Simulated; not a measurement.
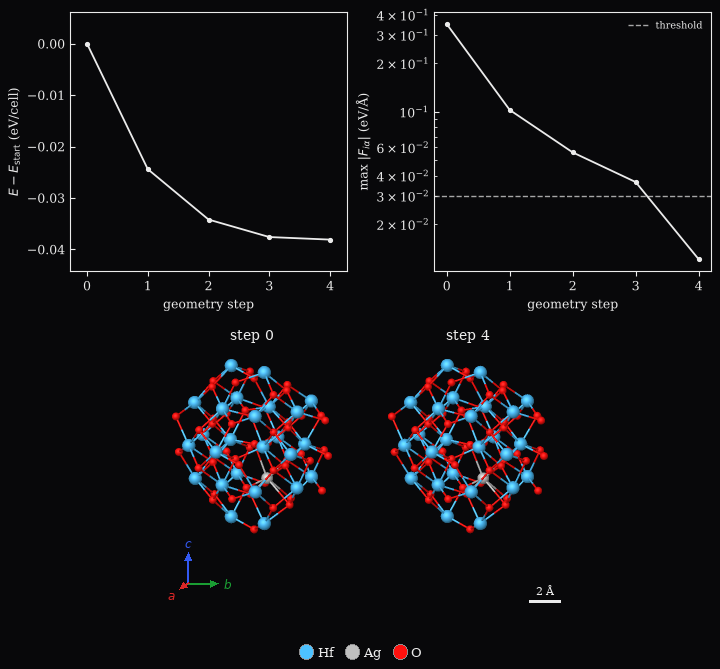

First and last geometry of a relaxation of a defect cell of composition Hf31AgO64 (cell charge −1), with the history of the run. A ball-and-stick model of the atoms within 5.8 Å of the atom that moves most (axes of the cell of the calculation), seen slightly off an axis.

Computed with an electronic-structure code, DFT, HSE06, PAW, plane waves. Settings: plane-wave cutoff 420 eV; k-point mesh 1 × 1 × 1; mesh shifted by (0.25, 0.25, 0.25); no spin polarisation; atoms relaxed in a fixed cell; force threshold 0.03 eV/Å; at most 80 steps.

> What do the curves and the structures tell?

It converged. The atom that moves furthest is an O atom (0.059 Å along [1 −1 −2]). Largest moves by element: O 0.059 Å, Hf 0.022 Å, Ag 0.010 Å. The lattice vectors keep their values. Near-neighbour distances that change, for instance: Ag–O 2.473 → 2.445 Å, Ag–O 2.029 → 2.006 Å, Ag–O 2.000 → 1.980 Å, Ag–O 2.091 → 2.074 Å. After 4 geometry steps the energy has fallen by 38.1 meV per cell of the calculation. Largest force component: 0.35 eV/Å at the start, 0.012 eV/Å at the end.

Limits of the set-up: the cell is charged, on a uniform background, and energies carry no finite-size correction.

Cost: the HSE06 relaxation behind this (96 atoms in its input) took 1.7 min on one NVIDIA GB200 GPU, with 8 threads of Arm Neoverse V2. The command was `dft run in.yaml --threads 8 --pin off --max-ram 118750MiB --runs-dir r --events-out ev --progress --plain --backend cuda --devices 0, --max-vram 170GiB`. The host was shared, so the time is rough. The program was a development build.
